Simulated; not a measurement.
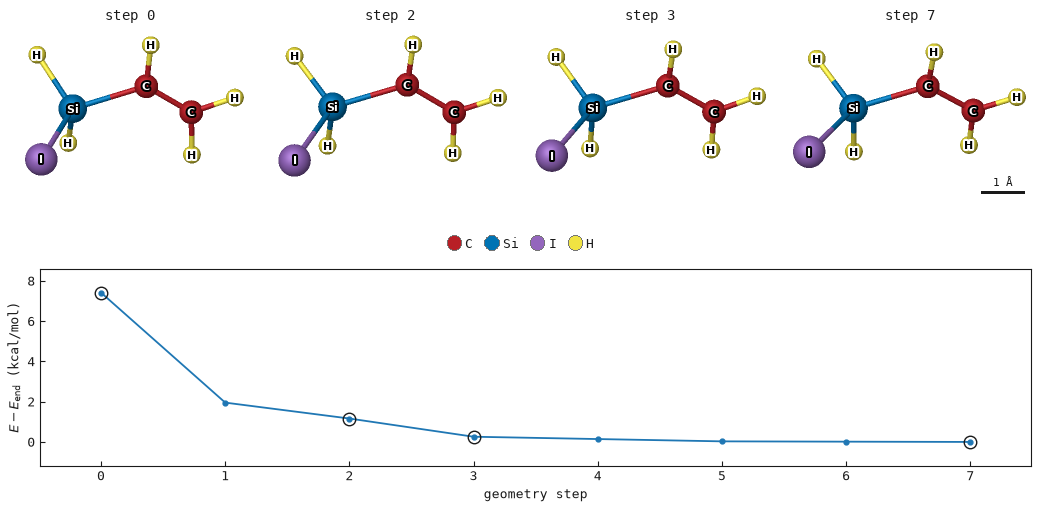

Frames of a relaxation of C$_{2}$H$_{5}$ISi (coarse preliminary run), marked on the history of the run. The picture is a ball-and-stick view, seen at a tilt.

The start comes from a force field.

All numbers below come from an electronic-structure code, RKS PBE-D4/def2-SVP. (force threshold 0.03 eV/Å; at most 200 steps)

Question: Describe the path.

Answer: The largest moves after the best rigid fit, 0.38 Å, are those of H atoms. Largest moves by element: H 0.38 Å, I 0.35 Å, C 0.12 Å, Si 0.02 Å. Near-neighbour distances that change, for instance: I–Si 2.365 → 2.479 Å, C–C 1.283 → 1.349 Å, C–Si 1.833 → 1.868 Å, C–H 1.134 → 1.104 Å. Bond angles that change, for instance: C–Si–H 107.1° → 112.2°, I–Si–H 112.8° → 108.2°, H–C–H 111.5° → 116.1°. Among other motions, groups turn about C–Si by about 20°. The energy falls by 7.42 kcal/mol in 7 geometry steps. Largest force component: 4.7 eV/Å at the start, 0.014 eV/Å at the end. Cost: 9 s on 4 threads of Arm Neoverse V1, with other jobs on the host. From step 0 to 2: the I atom moves most (0.17 Å), energy −6.25 kcal/mol. From step 2 to 3: an H atom moves most (0.20 Å), energy −0.90 kcal/mol. From step 3 to 7: an H atom moves most (0.18 Å), energy −0.26 kcal/mol.

| step | E − E(0), kcal/mol | largest force component, eV/Å |
| --- | --- | --- |
| 0 | 0.00 | 4.7355 |
| 1 | -5.46 | 1.3980 |
| 2 | -6.25 | 0.6284 |
| 3 | -7.16 | 0.2267 |
| 4 | -7.27 | 0.1517 |
| 5 | -7.39 | 0.0743 |
| 6 | -7.40 | 0.0351 |
| 7 | -7.42 | 0.0143 |
